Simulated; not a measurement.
# C3H3F3O2 (methyl trifluoroacetate): HF/6-31G(d) (spherical functions)

What is the energy change on altering one bond length of C3H3F3O2 (methyl trifluoroacetate) at HF/6-31G* (spherical functions)? 

The calculation is run with an electronic-structure code.

64 further runs of the same task are left out: 64 set aside as unsound or not needed. Runs told in other sessions of the task aren't counted.

## 1. The structure to begin with

C3H3F3O2: 11 atoms, total charge 0, spin state singlet. SMILES: `COC(=O)C(F)(F)F`. The coordinates come from a PBE0-D4/def2-TZVP relaxation. This is one conformer, not always the lowest.

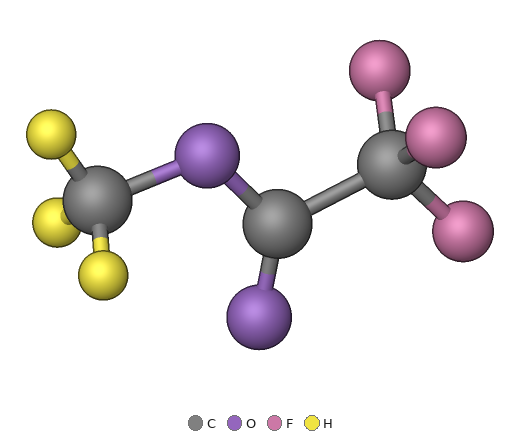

Viewed from a chosen angle; carbon grey, oxygen purple, fluorine pink, hydrogen yellow.

## 2. The energy at HF/6-31G(d) (spherical functions)

File run.yaml:

```yaml
crystal:
  periodic: [false, false, false]
  atoms:
    - {symbol: C, position_ang: [0.987340, -1.388300, 0.800210]}
    - {symbol: O, position_ang: [0.048370, -0.316560, 0.677640]}
    - {symbol: C, position_ang: [-0.029210, 0.230460, -0.520820]}
    - {symbol: O, position_ang: [0.592550, -0.074050, -1.492370]}
    - {symbol: C, position_ang: [-1.073790, 1.368470, -0.504200]}
    - {symbol: F, position_ang: [-0.719200, 2.313270, 0.367600]}
    - {symbol: F, position_ang: [-1.175430, 1.917080, -1.701670]}
    - {symbol: F, position_ang: [-2.270350, 0.900460, -0.147950]}
    - {symbol: H, position_ang: [0.921890, -1.718460, 1.833240]}
    - {symbol: H, position_ang: [1.992680, -1.035020, 0.570100]}
    - {symbol: H, position_ang: [0.725140, -2.197350, 0.118230]}
basis:
  gaussian:
    orbitals: 6-31G_st_-spherical.json
hamiltonian:
  xc: hf
accuracy: high
output: {orbitals: {seedname: orbitals}}
```

The basis set 6-31G* is read from a file made from the Basis Set Exchange's data (not shown).

The run is started by

```sh
dft run run.yaml --threads 1 --pin off --max-ram 3480MiB --events-out events.jsonl --progress --plain --runs-dir runs
```

Standard output:

```text
Warning: RAYON_NUM_THREADS=1 ignored (pool sized by the plan → 1); use --threads N
Functional definition: HF
  name "HF"
  exchange = exact_x
  correlation = 0
2801 factors; integrals over basis functions are off by at most 9.4e-9 eV
mean field evaluation 1: about -15324.1765 eV, gradient 5.8e1 eV
mean field evaluation 2: about -15324.3044 eV, gradient 5.8e1 eV
mean field evaluation 4: about -15330.7149 eV, gradient 5.1e0 eV
mean field evaluation 8: about -15330.8054 eV, gradient 5.6e-1 eV
mean field evaluation 16: about -15330.8077 eV, gradient 7.5e-8 eV
mean field -15330.80772257 eV, -563.3967922096 hartree, gradient 7.5e-8 eV, S^2 0.000000; 0 other end points of the search recorded, 0 dependent functions left out
reference -15330.80772257 eV, -563.3967922096 hartree; 32, 32 occupied and 86, 86 virtual orbitals, 2801 factors
Total energy: -15330.80772257 eV, -563.3967922096 hartree
```

It took 8.1 s on 1 thread of Arm Neoverse V1, shared host; peak memory 0.45 GiB.

## 3. The distorted shape

File run.yaml:

```yaml
crystal:
  periodic: [false, false, false]
  atoms:
    - {symbol: C, position_ang: [0.183070, -1.670923, 0.984298]}
    - {symbol: O, position_ang: [-0.755900, -0.599183, 0.861728]}
    - {symbol: C, position_ang: [-0.833480, -0.052163, -0.336732]}
    - {symbol: O, position_ang: [-0.211720, -0.356673, -1.308282]}
    - {symbol: C, position_ang: [-1.878060, 1.085847, -0.320112]}
    - {symbol: F, position_ang: [-1.523470, 2.030647, 0.551688]}
    - {symbol: F, position_ang: [-1.979700, 1.634457, -1.517582]}
    - {symbol: F, position_ang: [-3.074620, 0.617837, 0.036138]}
    - {symbol: H, position_ang: [0.117620, -2.001083, 2.017328]}
    - {symbol: H, position_ang: [1.992680, -1.035020, 0.570100]}
    - {symbol: H, position_ang: [-0.079130, -2.479973, 0.302318]}
basis:
  gaussian:
    orbitals: 6-31G_st_-spherical.json
magnetization:
  spin_polarized: false
hamiltonian:
  xc: hf
accuracy: high
output: {orbitals: {seedname: orbitals}}
```

The basis set 6-31G* is read from a file made from the Basis Set Exchange's data (not shown).

The run is started by

```sh
dft run run.yaml --threads 1 --pin off --max-ram 3480MiB --events-out events.jsonl --progress --plain --runs-dir runs
```

Standard output:

```text
Warning: RAYON_NUM_THREADS=1 ignored (pool sized by the plan → 1); use --threads N
Functional definition: HF
  name "HF"
  exchange = exact_x
  correlation = 0
2803 factors; integrals over basis functions are off by at most 9.5e-9 eV
mean field evaluation 1: about -15320.0023 eV, gradient 5.8e1 eV
mean field evaluation 2: about -15320.1299 eV, gradient 5.8e1 eV
mean field evaluation 4: about -15326.6198 eV, gradient 5.3e0 eV
mean field evaluation 8: about -15326.7247 eV, gradient 6.2e-1 eV
mean field evaluation 16: about -15326.7277 eV, gradient 1.5e-7 eV
mean field -15326.72773315 eV, -563.2468553641 hartree, gradient 1.2e-8 eV, S^2 0.000000; 0 other end points of the search recorded, 0 dependent functions left out
reference -15326.72773315 eV, -563.2468553641 hartree; 32, 32 occupied and 86, 86 virtual orbitals, 2803 factors
Total energy: -15326.72773315 eV, -563.2468553641 hartree
```

Wall time 8.7 s (1 thread of Arm Neoverse V1, shared host); peak memory 0.45 GiB.

## 4. Results

At HF/6-31G* (spherical functions):

```
                                                          quantity          value
                                         first shape: total energy  -563.39679 Eh
                                          first shape: HOMO energy      -13.28 eV
                                          first shape: LUMO energy        3.89 eV
                                        first shape: HOMO–LUMO gap       17.18 eV
                                     distorted shape: total energy  -563.24686 Eh
                                      distorted shape: HOMO energy      -10.88 eV
                                      distorted shape: LUMO energy        1.62 eV
                                    distorted shape: HOMO–LUMO gap       12.49 eV
energy change with the C1–H10 bond stretched from 1.090 to 1.962 Å       4.080 eV
```

**Reading.** With the C1–H10 bond stretched from 1.090 to 1.962 Å the energy rises by 4.08 eV (94 kcal/mol). The first shape isn't relaxed at this level, so the change isn't measured from a minimum. A restricted reference can't describe the breaking bond well at this length.
